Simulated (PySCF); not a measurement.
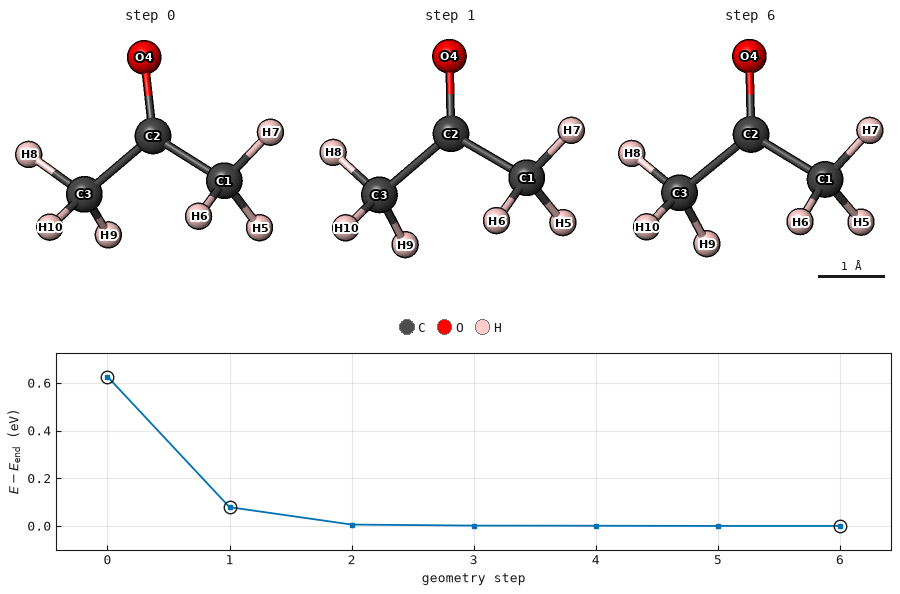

Frames of a relaxation of C$_{3}$H$_{6}$O, marked on the history of the run. The picture is a ball-and-stick view, seen at a tilt.

The start comes from MMFF94s. Its atoms were then displaced at random by about 0.03 Å.

Computed with PySCF, PBE0-D3(BJ)/def2-SVP geometry optimisation, gas phase. 

> What happens along the run?

The largest move after the best rigid fit is that of H9, 0.15 Å. By element the largest moves are H 0.15 Å, O 0.08 Å, C 0.08 Å. Near-neighbour distances that change, for instance: C3–H8 1.183 → 1.097 Å, C1–H6 1.186 → 1.101 Å, C1–C2 1.437 → 1.511 Å, C3–H9 1.038 → 1.102 Å. Among the angles between lasting bonds that change: H6–C1–H7 101.3° → 110.0°, H9–C3–H10 114.7° → 106.8°, C2–C1–H5 117.4° → 109.9°. The energy falls by 0.626 eV in 6 geometry steps. The run took 13 s on 1 thread of Intel(R) Xeon(R) Platinum 8375C CPU @ 2.90GHz, with other jobs on the host. From step 0 to 1: H6 moves most (0.19 Å), energy −0.548 eV. From step 1 to 6: H6 moves most (0.09 Å), energy −0.079 eV.
